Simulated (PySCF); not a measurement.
# C₄H₃F₃N₂S: NMR shifts and electronic excitations in gas and solvents, part 2 of 2

PySCF 2.14.0. Atoms count from 0. Earlier steps stand in the parts before.

## (5) Nuclear shieldings: wB97X-D/pcSseg-1 in chloroform

What the job is given:

```
{"job": {"kind": "nmr", "xc": "wB97X-D", "basis": "pcSseg-1", "solvent": "chloroform", "pop": false}, "charge": 0, "multiplicity": 1}
N      2.760033     0.112663     0.229626
C      1.433904     0.313321     0.017706
N      0.513466    -0.570592     0.261493
C     -0.721320    -0.055312     0.000838
C     -1.923155    -0.925663     0.217187
F     -1.999545    -1.350092     1.478200
F     -1.894427    -2.006715    -0.564565
F     -3.048333    -0.256960    -0.057070
C     -0.778235     1.227283    -0.455016
S      0.827601     1.858423    -0.558883
H      3.027763    -0.847701     0.404938
H      3.431370     0.686833    -0.259375
H     -1.650095     1.815934    -0.729213
```

Method: GIAO wB97X-D/pcSseg-1 NMR shielding, non-relativistic, IEF-PCM chloroform.

Standard output:

```text
coarse grid: 13216 points
cycle   1  E = -960.9467806703  dE =  2.306e+00  |g| = 1.025e+00  |ddm| = 3.635e+00
cycle   2  E = -960.9416708363  dE =  5.110e-03  |g| = 1.156e+00  |ddm| = 1.151e+00
cycle   3  E = -961.1451468927  dE = -2.035e-01  |g| = 5.932e-02  |ddm| = 5.615e-01
cycle   4  E = -961.1458250081  dE = -6.781e-04  |g| = 2.822e-02  |ddm| = 7.834e-02
cycle   5  E = -961.1459889348  dE = -1.639e-04  |g| = 8.159e-03  |ddm| = 3.227e-02
cycle   6  E = -961.1460057547  dE = -1.682e-05  |g| = 2.425e-03  |ddm| = 1.029e-02
cycle   7  E = -961.1460078229  dE = -2.068e-06  |g| = 5.560e-04  |ddm| = 4.318e-03
final grid: 129496 points
cycle   8  E = -961.2250278056  dE = -1.837e-04  |g| = 9.983e-03  |ddm| = 4.568e-02
cycle   9  E = -961.2250312493  dE = -3.444e-06  |g| = 9.433e-03  |ddm| = 1.257e-02
cycle  10  E = -961.2250445651  dE = -1.332e-05  |g| = 8.480e-04  |ddm| = 5.379e-03
cycle  11  E = -961.2250447077  dE = -1.427e-07  |g| = 4.865e-04  |ddm| = 1.135e-03
cycle  12  E = -961.2250447626  dE = -5.486e-08  |g| = 1.356e-04  |ddm| = 5.200e-04
cycle  13  E = -961.2250447676  dE = -5.033e-09  |g| = 3.787e-05  |ddm| = 1.751e-04
cycle  14  E = -961.2250447684  dE = -7.517e-10  |g| = 1.754e-05  |ddm| = 8.852e-05
converged SCF energy = -961.2250447684

GIAO shielding tensors (ppm)
atom      isotropic    diamagn.    paramagn.     s11        s22        s33       span
  0 N      177.511     319.783    -142.272    105.459    178.996    248.077    142.618
  1 C        7.389     256.083    -248.693    -48.432    -10.300     80.900    129.332
  2 N       -3.752     334.108    -337.861   -195.978    -14.040    198.761    394.739
  3 C       37.529     259.174    -221.645    -35.914     54.394     94.106    130.021
  4 C       59.063     239.705    -180.642     52.790     57.770     66.628     13.838
  5 F      258.842     472.373    -213.531    180.047    257.525    338.955    158.908
  6 F      257.386     472.607    -215.221    177.669    255.255    339.234    161.565
  7 F      271.528     471.510    -199.982    193.867    259.037    361.680    167.813
  8 C       64.963     258.376    -193.413    -19.440     79.138    135.191    154.631
  9 S      296.746    1056.078    -759.331    128.150    329.861    432.228    304.078
 10 H       26.363      30.396      -4.034     20.057     23.805     35.226     15.168
 11 H       26.693      28.866      -2.173     20.059     25.551     34.470     14.411
 12 H       24.278      30.887      -6.609     20.624     25.719     26.491      5.867
```

It took 48 s on 1 thread, shared host.

This run: δ C1 177.9, C3 147.7, C4 126.2, C8 120.3, H12 7.08, H10 4.83 ppm (means over like atoms).

## (6) Excited states and response: B3LYP/def2-SVPD

The job, as its differences from that of step 5:

```diff
@@ -1,2 +1,2 @@
-{"job": {"kind": "nmr", "xc": "wB97X-D", "basis": "pcSseg-1", "solvent": "chloroform", "pop": false}, "charge": 0, "multiplicity": 1}
+{"job": {"kind": "uv", "xc": "B3LYP", "basis": "def2-SVPD", "dynamic": true, "nstates": 6, "ntriplets": 0}, "charge": 0, "multiplicity": 1}
 N      2.760033     0.112663     0.229626
```

Method: TDDFT B3LYP/def2-SVPD, vertical, gas phase, core orbitals frozen in the response.

Standard output:

```text
coarse grid: 13216 points
cycle   1  E = -960.7014052261  dE =  1.941e+00  |g| = 9.226e-01  |ddm| = 6.877e+00
cycle   2  E = -960.4920384537  dE =  2.094e-01  |g| = 1.449e+00  |ddm| = 4.490e+00
cycle   3  E = -960.8562768749  dE = -3.642e-01  |g| = 1.263e-01  |ddm| = 3.093e+00
cycle   4  E = -960.8583043104  dE = -2.027e-03  |g| = 8.031e-02  |ddm| = 4.929e-01
cycle   5  E = -960.8596848400  dE = -1.381e-03  |g| = 2.018e-02  |ddm| = 2.793e-01
cycle   6  E = -960.8597710088  dE = -8.617e-05  |g| = 5.913e-03  |ddm| = 4.699e-02
cycle   7  E = -960.8597785510  dE = -7.542e-06  |g| = 2.281e-03  |ddm| = 1.376e-02
final grid: 129496 points
cycle   8  E = -960.9713619492  dE = -3.150e-05  |g| = 8.865e-03  |ddm| = 1.115e-01
cycle   9  E = -960.9713093267  dE =  5.262e-05  |g| = 1.688e-02  |ddm| = 6.312e-02
cycle  10  E = -960.9713791516  dE = -6.982e-05  |g| = 2.146e-03  |ddm| = 4.427e-02
cycle  11  E = -960.9713802547  dE = -1.103e-06  |g| = 1.999e-04  |ddm| = 4.904e-03
cycle  12  E = -960.9713802584  dE = -3.650e-09  |g| = 1.532e-04  |ddm| = 8.813e-04
cycle  13  E = -960.9713802636  dE = -5.212e-09  |g| = 3.979e-05  |ddm| = 4.380e-04
cycle  14  E = -960.9713802639  dE = -3.492e-10  |g| = 1.271e-05  |ddm| = 1.108e-04
converged SCF energy = -960.9713802639

Static polarisability (au): isotropic 83.158, principal 55.813 90.274 103.386

Singlet excitations
state   eV       nm        f      main configurations
  1   4.7783    259.5   0.00458   H->L+1 0.88, H->L 0.10
  2   5.0731    244.4   0.11312   H->L 0.85, H->L+1 0.10
  3   5.6450    219.6   0.00132   H->L+2 0.97
  4   5.8777    210.9   0.00016   H-1->L 0.98
  5   6.0203    205.9   0.01110   H->L+3 0.69, H-2->L 0.28
  6   6.4233    193.0   0.01130   H-2->L+1 0.65, H->L+4 0.17
```

It took 77 s on 1 thread, shared host.

The orbitals next to the gap, with their largest atomic shares:

```
orbital     eV                       atoms
 HOMO−3  -9.62   N0 36 %, C8 16 %, C3 13 %
 HOMO−2  -8.30    S9 44 %, N2 24 %, C3 9 %
 HOMO−1  -8.26    N2 62 %, S9 14 %, C1 8 %
   HOMO  -6.54   N0 22 %, C8 22 %, C3 16 %
   LUMO  -1.08   S9 22 %, C8 21 %, C1 17 %
 LUMO+1  -0.63  S9 57 %, H11 10 %, C8 10 %
 LUMO+2   0.03  S9 42 %, H10 12 %, C1 11 %
```

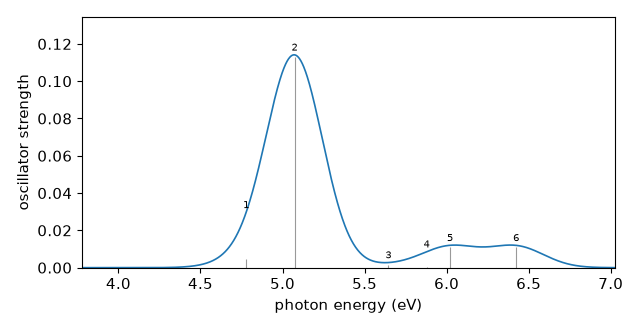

Absorption spectrum from the 6 singlet states computed; above the last one it falls off for lack of states. Lines are broadened to a width of 0.40 eV (Gaussian).

Ground-state properties from the same run:

```
           property  computed
  dipole moment (D)      4.58
polarisability (Å³)     12.32
 HOMO–LUMO gap (eV)      5.46
      −ε(HOMO) (eV)      6.54
C6 with itself (au)      2892
```

## (7) Ultraviolet spectrum: B3LYP/def2-SVPD in chloroform

The job, as its differences from that of step 6:

```diff
@@ -1,2 +1,2 @@
-{"job": {"kind": "uv", "xc": "B3LYP", "basis": "def2-SVPD", "dynamic": true, "nstates": 6, "ntriplets": 0}, "charge": 0, "multiplicity": 1}
+{"job": {"kind": "uv", "xc": "B3LYP", "basis": "def2-SVPD", "solvent": "chloroform", "nstates": 6, "ntriplets": 0}, "charge": 0, "multiplicity": 1}
 N      2.760033     0.112663     0.229626
```

Method: TDDFT B3LYP/def2-SVPD, vertical, IEF-PCM chloroform (non-equilibrium linear response), core orbitals frozen in the response.

Standard output:

```text
coarse grid: 13216 points
cycle   1  E = -960.7165142316  dE =  1.926e+00  |g| = 9.136e-01  |ddm| = 6.885e+00
cycle   2  E = -960.5292235333  dE =  1.873e-01  |g| = 1.407e+00  |ddm| = 4.352e+00
cycle   3  E = -960.8679243062  dE = -3.387e-01  |g| = 8.756e-02  |ddm| = 2.774e+00
cycle   4  E = -960.8687338997  dE = -8.096e-04  |g| = 6.137e-02  |ddm| = 3.129e-01
cycle   5  E = -960.8695149281  dE = -7.810e-04  |g| = 1.466e-02  |ddm| = 1.984e-01
cycle   6  E = -960.8695582548  dE = -4.333e-05  |g| = 4.239e-03  |ddm| = 4.020e-02
cycle   7  E = -960.8695620890  dE = -3.834e-06  |g| = 1.318e-03  |ddm| = 9.978e-03
final grid: 129496 points
cycle   8  E = -960.9811132876  dE = -3.721e-05  |g| = 7.599e-03  |ddm| = 1.119e-01
cycle   9  E = -960.9810923811  dE =  2.091e-05  |g| = 1.236e-02  |ddm| = 4.863e-02
cycle  10  E = -960.9811248919  dE = -3.251e-05  |g| = 1.353e-03  |ddm| = 3.165e-02
cycle  11  E = -960.9811253347  dE = -4.428e-07  |g| = 2.138e-04  |ddm| = 3.924e-03
cycle  12  E = -960.9811253437  dE = -8.966e-09  |g| = 8.497e-05  |ddm| = 7.394e-04
cycle  13  E = -960.9811253453  dE = -1.642e-09  |g| = 2.585e-05  |ddm| = 2.757e-04
cycle  14  E = -960.9811253455  dE = -1.314e-10  |g| = 7.519e-06  |ddm| = 6.876e-05
converged SCF energy = -960.9811253455

Static polarisability (au): isotropic 103.797, principal 68.679 115.922 126.789

Singlet excitations
state   eV       nm        f      main configurations
  1   4.8999    253.0   0.06239   H->L+1 0.55, H->L 0.43
  2   4.9619    249.9   0.09600   H->L 0.53, H->L+1 0.44
  3   5.7948    214.0   0.00093   H->L+2 0.76, H->L+3 0.22
  4   5.9502    208.4   0.03337   H->L+3 0.61, H-1->L 0.19, H->L+2 0.17
  5   6.0105    206.3   0.00033   H-2->L 0.98
  6   6.3628    194.9   0.00204   H->L+4 0.92
```

Wall time 59 s (1 thread, shared host).

In short: HOMO -6.35 eV, LUMO -0.93 eV; lowest singlet 4.90 eV.

## (8) Comparing the runs: NMR shifts

Shifts (ppm) of some atoms, chosen among heavy atoms and hydrogens apart, means over like atoms, with basis size and wall time:

```
                           run     C1     C4     C8   H12   H10     F5   S9  functions  time
   PBE0/pcSseg-1 in chloroform  174.4  126.3  118.7  7.06  4.84  -79.8  192        192  44 s
   WP04/pcSseg-1 in chloroform  177.5  130.9  124.3  7.00  4.94  -77.2  225        192  37 s
wB97X-D/pcSseg-1 in chloroform  177.9  126.2  120.3  7.08  4.83  -73.1  197        192  48 s
```

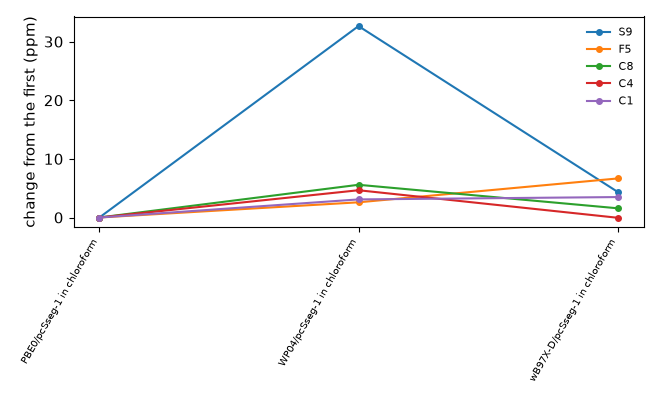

How five of the tabulated atoms move from run to run.

## (9) Run by run: electronic excitations

Excitations and ground-state properties, with basis size and wall time:

```
                          run  lowest singlet (eV)  brightest (eV)      f  gap (eV)  α (Å³)  μ (D)  functions  time
              B3LYP/def2-SVPD                 4.78            5.07  0.113      5.46   12.32   4.58        240  77 s
B3LYP/def2-SVPD in chloroform                 4.90            4.96  0.096      5.42   15.38   5.56        240  59 s
```

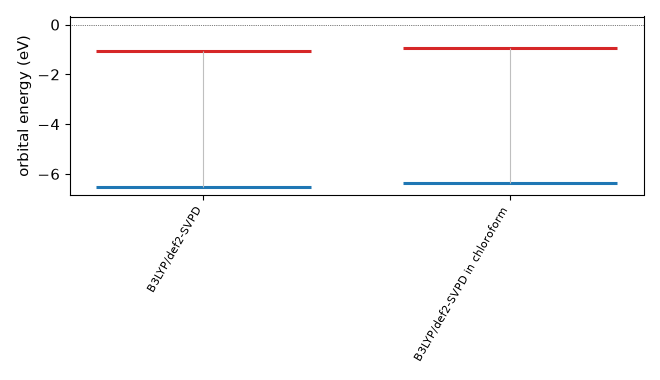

HOMO (blue) and LUMO (red) run by run.

## (10) What came out

The summary covers parts 1 to 2.

| quantity | value |
| --- | --- |
| point group | C1 |
| rotational constants (main isotopes) | 2.38, 0.74, 0.63 GHz |
| 13C shifts against TMS (PBE0/pcSseg-1, chloroform) | 174.4, 146.3, 126.3, 118.7 ppm |
| 1H shifts against TMS (PBE0/pcSseg-1, chloroform, means over atoms taken as alike) | 7.06, 4.84 ppm |
| 15N shifts against NH3 (PBE0/pcSseg-1, chloroform) | 272.7, 91.8 ppm |
| 19F shifts against CFCl3 (PBE0/pcSseg-1, chloroform, means over atoms taken as alike) | -79.8 ppm |
| 33S shifts against CS2 (PBE0/pcSseg-1, chloroform) | 192 ppm |
| lowest singlet (B3LYP/def2-SVPD) | 4.78 eV (259 nm), f = 0.005 |
| brightest single state of those computed | state 2, 5.07 eV, f = 0.113 |
| range of the shift of S9 | 192 to 225 ppm |
| range of the lowest singlet | 4.78 to 4.90 eV |

In words: The optimisation took 17 steps and gained 0.036 eV; among the close pairs (by a distance rule), C8–H12 changed most, from 1.070 to 1.087 Å. The most deshielded hydrogen is H12 (hydrogen on an aromatic CH next to the ring sulfur), at 7.06 ppm: aromatic region. At PBE0/pcSseg-1: Shielding is most anisotropic at N2 (span 392 ppm, paramagnetic term -338 ppm). NICS(1)zz of -19 ppm above the planar ring from C1 marks a diatropic (aromatic) ring current. The first singlet state (HOMO→LUMO+1 0.88, HOMO→LUMO 0.10) lies at 4.78 eV and is weak; of the 6 states computed, the strongest absorption comes from state 2 at 5.07 eV. Across the 3 runs the shift of S9 moves most, between 192 (PBE0/pcSseg-1 in chloroform) and 225 ppm (WP04/pcSseg-1 in chloroform). The lowest singlet runs from 4.78 eV (B3LYP/def2-SVPD) to 4.90 eV (B3LYP/def2-SVPD in chloroform), while the orbital gap spans 5.42 to 5.46 eV. The lowest state need not be the same one in every run.
